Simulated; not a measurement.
H$_{2}$O: geometry relaxation

H$_{2}$O, SMILES O, computed with BLYP/aug-cc-pVDZ, RKS.

The geometry comes from this level: PBE0-D4/def2-TZVP. Figures and captions count atoms from 1; the log counts them from 0 in places.

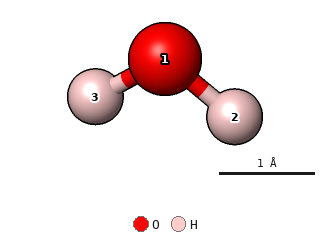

Figure 1. The structure as given in the input (ball-and-stick view, seen at a tilt; atoms are numbered from 1 in the order of the input).

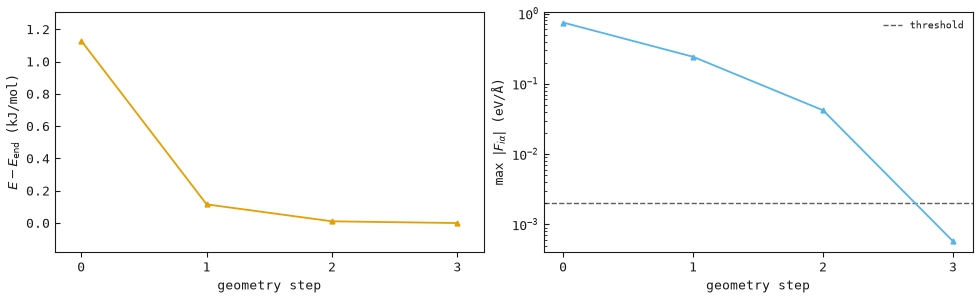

Figure 2. Progress of the relaxation, step by step (the first geometry is step 0 here and step 1 in the log). The energy falls by 1.13 kJ/mol in 3 geometry steps. Largest force component: 0.75 eV/Å at the start, 0.00058 eV/Å at the end. O1 moves most after the best rigid fit: 0.010 Å. By element the largest moves are O 0.010 Å, H 0.009 Å. Among the contacts that change: O1–H2 0.960 → 0.975 Å. (Atoms are counted from 1 in the order of the input.)

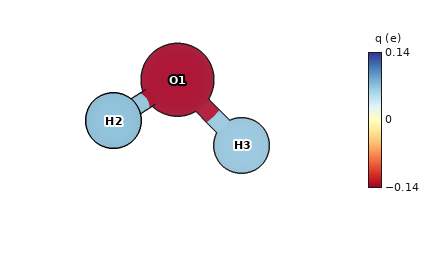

Figure 3. Mulliken charges, as the colour of each atom (ball-and-stick view, seen at an oblique angle; atoms are numbered from 1 in the order of the input). By element: O −0.14 and H +0.07 e.

The input that produced these results follows, with the program's output.

**Input file**
```yaml
crystal:
  periodic: [false, false, false]
  atoms:
    - {symbol: O, position_ang: [-0.302700, 0.200200, -0.140600]}
    - {symbol: H, position_ang: [0.466500, 0.548400, 0.315300]}
    - {symbol: H, position_ang: [-0.163800, -0.748600, -0.174700]}
basis:
  gaussian: {orbitals: aug-cc-pVDZ}
relax: {f_tol: 0.002}
scf: {lower_state_search: standard}
hamiltonian: {xc: {name: BLYP}}
```

Launched with:
```bash
dft run run.yaml --threads 1 --pin off --max-ram 3480MiB --events-out events.jsonl --progress --plain --runs-dir runs
```

**Log**
```
The last accepted step is kept in runs//last_step.txt (removed where the run ends without a failure and the disk answers)
Functional definition: BLYP
  name "BLYP"
  parameter beta = 0.0042
  parameter a = 0.04918
  parameter b = 0.132
  parameter c = 0.2533
  parameter d = 0.349
  exchange = b88_x(beta = beta)
  correlation = lyp_c(a = a, b = b, c = c, d = d)
307 factors; their error is unknown
mean field evaluation 1: about -2073.5082 eV, gradient 6.0e1 eV
mean field evaluation 2: about -2039.7533 eV, gradient 1.4e2 eV
mean field evaluation 4: about -2079.6710 eV, gradient 9.5e-1 eV
mean field evaluation 8: about -2079.6660 eV, gradient 5.4e-3 eV
mean field -2079.66603266 eV, -76.4263170520 hartree, gradient 1.7e-5 eV, S^2 0.000000; 0 other end points of the search recorded, 0 dependent functions left out
the calculation of the forces begins
reference -2079.66628246 eV, -76.4263262321 hartree; 5, 5 occupied and 36, 36 virtual orbitals, 307 factors
relax step   1: F+E_penalty+E_count = -2079.66603266 eV  Δ(F+E_penalty+E_count) = +0.000e0 eV  max|allowed force component| = 7.453e-1 eV/Å  Δτ_max = 0.0000 Å  (24 SCF iters, accepted)
these checks for a lower state are left out or cut short: starts, cluster_reference, orbital_swaps, neighbouring_geometries, increment
307 factors; their error is unknown
mean field evaluation 16: about -2079.6765 eV, gradient 5.3e-2 eV
mean field -2079.67653583 eV, -76.4267030364 hartree, gradient 1.2e-5 eV, S^2 0.000000; 0 other end points of the search recorded, 0 dependent functions left out
the calculation of the forces begins
reference -2079.67678616 eV, -76.4267122359 hartree; 5, 5 occupied and 36, 36 virtual orbitals, 307 factors
relax step   2: F+E_penalty+E_count = -2079.67653583 eV  Δ(F+E_penalty+E_count) = -1.050e-2 eV  max|allowed force component| = 2.429e-1 eV/Å  Δτ_max = 0.0086 Å  (25 SCF iters, accepted)
these checks for a lower state are left out or cut short: starts, cluster_reference, orbital_swaps, neighbouring_geometries, increment
307 factors; their error is unknown
mean field -2079.67762428 eV, -76.4267430362 hartree, gradient 1.2e-5 eV, S^2 0.000000; 0 other end points of the search recorded, 0 dependent functions left out
the calculation of the forces begins
reference -2079.67787480 eV, -76.4267522427 hartree; 5, 5 occupied and 36, 36 virtual orbitals, 307 factors
relax step   3: F+E_penalty+E_count = -2079.67762428 eV  Δ(F+E_penalty+E_count) = -1.088e-3 eV  max|allowed force component| = 4.206e-2 eV/Å  Δτ_max = 0.0034 Å  (25 SCF iters, accepted)
these checks for a lower state are left out or cut short: starts, cluster_reference, orbital_swaps, neighbouring_geometries, increment
307 factors; their error is unknown
mean field evaluation 32: about -2079.6777 eV, gradient 5.3e-2 eV
mean field -2079.67773589 eV, -76.4267471376 hartree, gradient 1.2e-5 eV, S^2 0.000000; 0 other end points of the search recorded, 0 dependent functions left out
the calculation of the forces begins
reference -2079.67798641 eV, -76.4267563442 hartree; 5, 5 occupied and 36, 36 virtual orbitals, 307 factors
relax step   4: F+E_penalty+E_count = -2079.67773589 eV  Δ(F+E_penalty+E_count) = -1.116e-4 eV  max|allowed force component| = 5.755e-4 eV/Å  Δτ_max = 0.0022 Å  (25 SCF iters, accepted)
307 factors; their error is unknown
mean field -2079.67773589 eV, -76.4267471376 hartree, gradient 1.2e-5 eV, S^2 0.000000; 1 other end points of the search recorded, 0 dependent functions left out
the calculation of the forces begins
reference -2079.67798641 eV, -76.4267563442 hartree; 5, 5 occupied and 36, 36 virtual orbitals, 307 factors
Total energy: -2079.67798641 eV, -76.4267563442 hartree
Atom 0 at    -0.310789     0.205567    -0.144355 Å, force     0.000553    -0.000367     0.000257 eV/Å
Atom 1 at     0.473715     0.552252     0.319644 Å, force    -0.000466    -0.000208    -0.000276 eV/Å
Atom 2 at    -0.162926    -0.757819    -0.175288 Å, force    -0.000086     0.000576     0.000019 eV/Å
Dipole moment:     0.292325    -0.193354     0.135779 e Å
```

**Trajectory as extended XYZ (Å, eV, eV/Å), 4 frames, from step=1 to step=4**
```
3
Properties=species:S:1:pos:R:3:forces:R:3 step=1 energy=-2079.66603
O    -0.3027    0.2002   -0.1406   -0.7368   0.4893  -0.3420
H     0.4665    0.5484    0.3153    0.6110   0.2559   0.3597
H    -0.1638   -0.7486   -0.1747    0.1258  -0.7453  -0.0177
3
Properties=species:S:1:pos:R:3:forces:R:3 step=2 energy=-2079.67654
O    -0.3066    0.2028   -0.1424   -0.2429   0.1611  -0.1128
H     0.4718    0.5541    0.3188    0.1744   0.0288   0.0976
H    -0.1653   -0.7569   -0.1764    0.0684  -0.1899   0.0151
3
Properties=species:S:1:pos:R:3:forces:R:3 step=3 energy=-2079.67762
O    -0.3092    0.2045   -0.1436   -0.0421   0.0278  -0.0195
H     0.4737    0.5544    0.3199    0.0148  -0.0267   0.0049
H    -0.1645   -0.7589   -0.1763    0.0273  -0.0011   0.0146
3
Properties=species:S:1:pos:R:3:forces:R:3 step=4 energy=-2079.67774
O    -0.3108    0.2056   -0.1444    0.0006  -0.0004   0.0003
H     0.4737    0.5523    0.3196   -0.0005  -0.0002  -0.0003
H    -0.1629   -0.7578   -0.1753   -0.0001   0.0006   0.0000
```

**Key numbers**

| quantity | value |
| --- | --- |
| outcome | converged |
| total energy | −76.426756 hartree |
| basis functions | 41 |
| largest force | 0.001 eV/Å |
| SCF solution under orbital rotations | stable |
| dipole moment | 1.81 D |
| hardware | 1 thread of Arm Neoverse V2, 24 GiB of memory available, shared host |
| wall time | 1.6 s |
| peak memory | 0.082 GiB |
